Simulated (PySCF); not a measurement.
# LiO (lithium oxide): UCAM-B3LYP/def2-TZVPPD

Aim: the vertical doublet–quartet gap of LiO (lithium oxide) at UCAM-B3LYP/def2-TZVPPD, from 2 runs. Input form: a Python script.

Program for the calculation: PySCF 2.14.0.

4 further runs of the same task are left out: 4 set aside as unsound or not needed.

### 1 The system as given

LiO: 2 atoms, total charge 0, spin state doublet. SMILES: `[Li][O]`. Geometry: relaxed at PBE0-D4/def2-TZVP.

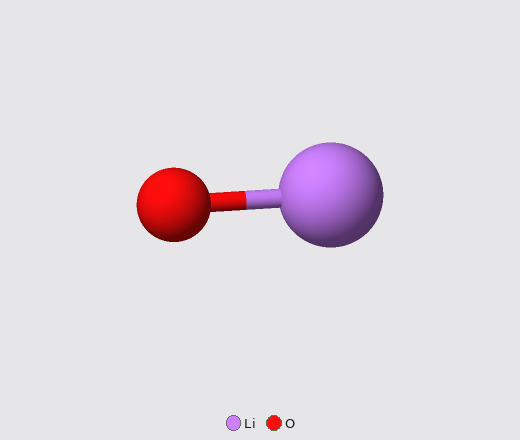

The structure, seen from a chosen angle (lithium purple, oxygen red).

### 2 The energy at UCAM-B3LYP/def2-TZVPPD

File run.py:

```python
from pyscf import gto, dft

mol = gto.Mole()
mol.atom = 'Li -0.000000 -0.000000 -0.057440; O 0.000000 0.000000 1.623240'
mol.max_memory = 1860
mol.basis = 'def2-tzvppd'
mol.charge = 0
mol.verbose = 3
mol.spin = 1
mol.build()

mf = dft.UKS(mol)
mf.xc = 'cam-b3lyp'
mf.conv_tol = 1e-10
mf.grids.level = 5
mf.kernel()
if not mf.converged:
    mf = mf.newton().run(mf.mo_coeff, mf.mo_occ)

energy = mf.e_tot
print('E(%s) = %.9f' % ('CAM-B3LYP', energy))
```

Command:

```console
$ OMP_NUM_THREADS=1 python run.py
```

The log of the run:

```text
WARN: HOMO -0.436988068341522 >= LUMO -0.436988068341516

converged SCF energy = -82.6834276865115  <S^2> = 0.75375151  2S+1 = 2.003748
E(CAM-B3LYP) = -82.683427687
```

It took 6 s on 1 thread of Arm Neoverse V2, shared host; peak memory 0.3 GiB.

### 3 The quartet

File calc.py:

```python
from pyscf import gto, dft

mol = gto.M(
    atom='Li -0.000000 -0.000000 -0.057440; O 0.000000 0.000000 1.623240',
    spin=3,
    verbose=3,
    basis='def2-tzvppd',
    max_memory=1860,
    charge=0,
)

mf = dft.UKS(mol)
mf.xc = 'cam-b3lyp'
mf.grids.level = 5
mf.conv_tol = 1e-10
mf.kernel()
if not mf.converged:
    mf = mf.newton().run(mf.mo_coeff, mf.mo_occ)

e_final = mf.e_tot
print(f'total energy: {e_final:.8f} hartree')
```

Command:

```console
$ OMP_NUM_THREADS=1 python calc.py
```

The log of the run:

```text
WARN: HOMO -0.0806776671447764 >= LUMO -0.436988068341574

WARN: HOMO -0.153931031916187 >= LUMO -0.271940886002452

WARN: HOMO -0.152387726905673 >= LUMO -0.221185990651011

WARN: HOMO -0.151513891410922 >= LUMO -0.220298955539901

WARN: HOMO -0.151194702451058 >= LUMO -0.220098286111665

WARN: HOMO -0.151127679341059 >= LUMO -0.220073981579393

WARN: HOMO -0.151107165905152 >= LUMO -0.220111107398098

WARN: HOMO -0.151102691011367 >= LUMO -0.220130103634337

WARN: HOMO -0.151101870536287 >= LUMO -0.22013546997543

WARN: HOMO -0.15110202516864 >= LUMO -0.220136843737861

WARN: HOMO -0.151102050723388 >= LUMO -0.220136922431795

converged SCF energy = -82.5296790867854  <S^2> = 3.7534098  2S+1 = 4.0017045
total energy: -82.52967909 hartree
```

It took 6.9 s on 1 thread of Arm Neoverse V2, shared host; peak memory 0.3 GiB.

### 4 What came out

At UCAM-B3LYP/def2-TZVPPD:

| quantity | value |
| --- | --- |
| doublet: total energy | -82.68343 Eh |
| doublet: dipole moment | 6.54 D |
| doublet: HOMO energy (highest over α and β) | -7.43 eV |
| doublet: LUMO energy (lowest over α and β) | -0.84 eV |
| doublet: ⟨S²⟩ | 0.754 |
| quartet: total energy | -82.52968 Eh |
| quartet: dipole moment | 2.99 D |
| quartet: HOMO energy (highest over α and β) | -4.11 eV |
| quartet: ⟨S²⟩ | 3.753 |
| vertical energy of the quartet above the doublet | 4.184 eV |

What this shows: At this shape the quartet lies 4.18 eV (404 kJ/mol) above the doublet.
